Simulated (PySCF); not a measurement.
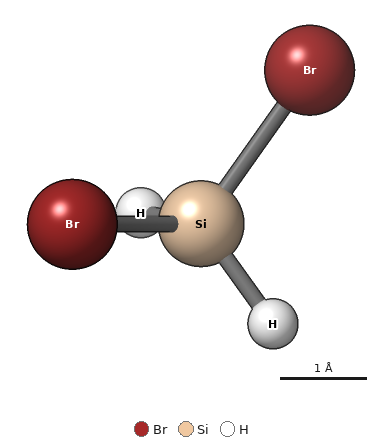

**Figure 1.** The starting structure (ball-and-stick view, seen at a tilt). Bond lengths as drawn: Br–Si 2.21 Å and H–Si 1.45 Å.

Run report: SiH$_{2}$Br$_{2}$, geometry relaxation

System: SiH$_{2}$Br$_{2}$ (dibromosilane).
Method: PBE0-D3(BJ)/ma-def2-SVP geometry optimisation, gas phase (PySCF 2.14.0).

### Input
```
{"job": {"xc": "PBE0", "basis": "ma-def2-SVP", "d3": "d3bj", "grid": 1, "kind": "geom"}, "charge": 0, "multiplicity": 1}
Br    -1.760224     1.118223    -0.069120
Si    -0.000962    -0.214701     0.007254
Br     1.809664     1.046793    -0.080135
H     -0.009498    -0.896997     1.282513
H     -0.021737    -1.047612    -1.174882
```

The first line tells a small driver script what to run in PySCF; the rest is the geometry in Å.

Machine: 1 CPU thread, shared host.

Launched with:
```bash
OMP_NUM_THREADS=1 python <driver script> task.json out
```

### Log
```
step   0  E = -5437.66634632  max force = 0.016895
step   1  E = -5437.66783499  max force = 0.001540
step   2  E = -5437.66790010  max force = 0.000862
step   3  E = -5437.66767817  max force = 0.003003
step   4  E = -5437.66784472  max force = 0.001832
step   5  E = -5437.66791024  max force = 0.000839
step   6  E = -5437.66791765  max force = 0.000336
optimisation converged
```

### Trajectory as extended XYZ (Å, eV, eV/Å), 7 frames, from step=0 to step=6
```
5
Properties=species:S:1:pos:R:3:forces:R:3 step=0 energy=-147966.43800
Br   -1.7602    1.1182   -0.0691   -0.2770   0.0915  -0.0046
Si   -0.0010   -0.2147    0.0073    0.0120   0.8688  -0.0459
Br    1.8097    1.0468   -0.0801    0.2924   0.0719  -0.0266
H    -0.0095   -0.8970    1.2825   -0.0123  -0.4790   0.5897
H    -0.0217   -1.0476   -1.1749   -0.0152  -0.5531  -0.5125
5
Properties=species:S:1:pos:R:3:forces:R:3 step=1 energy=-147966.47851
Br   -1.7912    1.1486   -0.0643    0.0357   0.0228   0.0001
Si   -0.0039   -0.1663    0.0126    0.0178  -0.0792  -0.0150
Br    1.8737    1.0115   -0.1308   -0.0440  -0.0018  -0.0158
H    -0.0107   -0.8991    1.3014    0.0056   0.0427   0.0548
H    -0.0517   -1.0905   -1.1459   -0.0151   0.0155  -0.0241
5
Properties=species:S:1:pos:R:3:forces:R:3 step=2 energy=-147966.48028
Br   -1.7588    1.1909   -0.0594    0.0366   0.0000   0.0139
Si   -0.0084   -0.1740    0.0199    0.0219  -0.0361  -0.0374
Br    1.8836    0.9678   -0.2036   -0.0413  -0.0185   0.0003
H    -0.0017   -0.8604    1.3373    0.0053   0.0394  -0.0211
H    -0.0985   -1.1199   -1.1218   -0.0224   0.0151   0.0443
5
Properties=species:S:1:pos:R:3:forces:R:3 step=3 energy=-147966.47424
Br   -1.5890    1.3912    0.0025   -0.0691  -0.0765   0.0195
Si   -0.0295   -0.1873    0.0380   -0.0016   0.0398   0.0075
Br    1.9111    0.7354   -0.5035    0.1358  -0.0144   0.0007
H     0.0652   -0.7198    1.4268   -0.0266   0.0008  -0.1544
H    -0.3421   -1.2142   -0.9939   -0.0385   0.0502   0.1267
5
Properties=species:S:1:pos:R:3:forces:R:3 step=4 energy=-147966.47877
Br   -1.6031    1.3811    0.0046   -0.0238  -0.0432   0.0127
Si   -0.0262   -0.1799    0.0362    0.0033   0.0333  -0.0042
Br    1.9254    0.7286   -0.5017    0.0570  -0.0148   0.0061
H     0.0660   -0.7172    1.4202   -0.0125  -0.0028  -0.0942
H    -0.3463   -1.2073   -0.9895   -0.0240   0.0275   0.0796
5
Properties=species:S:1:pos:R:3:forces:R:3 step=5 energy=-147966.48055
Br   -1.6105    1.3780   -0.0294    0.0027   0.0225   0.0379
Si   -0.0226   -0.1676    0.0382    0.0028  -0.0152  -0.0432
Br    1.9477    0.7049   -0.4986   -0.0120  -0.0135  -0.0045
H     0.0613   -0.6988    1.4197   -0.0034   0.0113   0.0144
H    -0.3603   -1.2109   -0.9603    0.0099  -0.0051  -0.0046
5
Properties=species:S:1:pos:R:3:forces:R:3 step=6 energy=-147966.48076
Br   -1.6098    1.3793   -0.0200    0.0071   0.0105   0.0173
Si   -0.0233   -0.1692    0.0349   -0.0014   0.0016  -0.0016
Br    1.9469    0.7039   -0.4994   -0.0048  -0.0092  -0.0113
H     0.0606   -0.6963    1.4186   -0.0009  -0.0027  -0.0024
H    -0.3588   -1.2122   -0.9646    0.0000  -0.0004  -0.0020
```

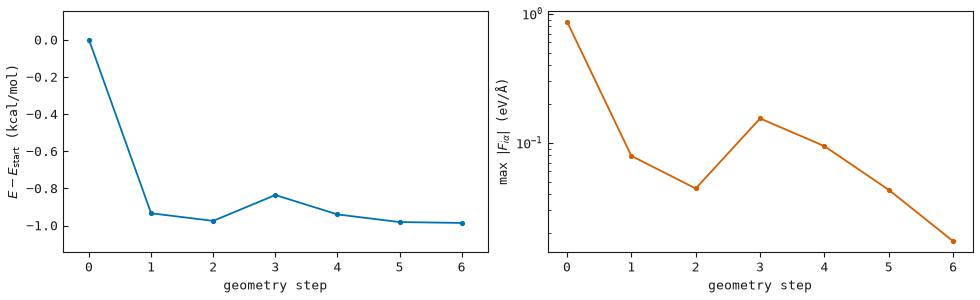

**Figure 2.** Progress of the relaxation, step by step (steps are counted from 0).

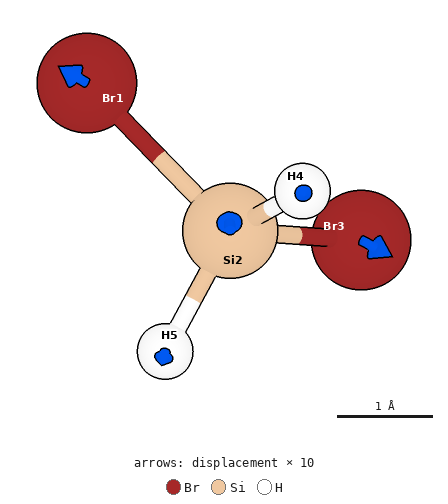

**Figure 3.** The starting structure with the displacements as blue arrows, magnified 10 times (ball-and-stick view, seen at a tilt). The two geometries are laid on each other by the best rigid fit. The energy falls by 0.99 kcal/mol in 6 geometry steps. The largest force component goes from 0.87 to 0.017 eV/Å. The atom that moves furthest after the best rigid fit is Br3 (0.042 Å). By element the largest moves are Br 0.042 Å, Si 0.039 Å, H 0.022 Å. Among the contacts that change: Si2–H4 1.446 → 1.483 Å, Br1–Si2 2.209 → 2.218 Å. Among the angles that change: H4–Si2–H5 116.7° → 113.1°, Br1–Si2–Br3 107.9° → 110.8°. (Atoms are counted from 1 in the order of the input.)

### Summary

| quantity | value |
| --- | --- |
| outcome | converged |
| total energy | −5437.667918 hartree |
| dipole moment | 1.37 D |
| point group | C2v |
| wall time | 27 s |
| peak memory | 0.42 GiB |

Hardware used: one thread of Arm Neoverse V2. The machine was shared with other jobs.
